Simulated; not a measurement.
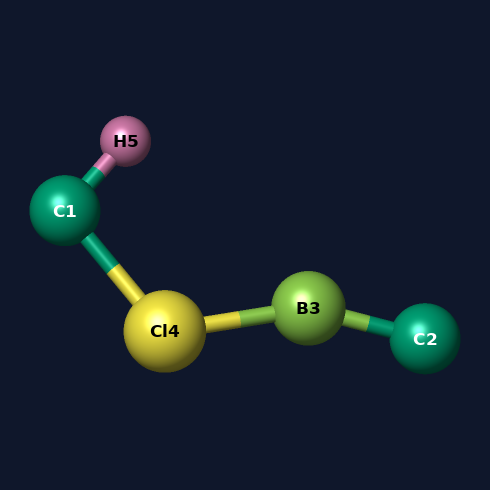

Charge 0, doublet. Computed geometry: PBE-D4/def2-SVP optimisation. No frequency run is at hand to confirm it as a minimum.

Which atoms are bonded, and how long are the bonds?

```tsv
bond	length (Å)
C1–Cl4	1.846
C1–H5	1.133
C2–B3	1.426
B3–Cl4	1.751
```

Timing: the calculation behind this (5 atoms in its input) took 66 s on 2 threads of Arm Neoverse V1. The host was shared with other jobs. The program was a development build.
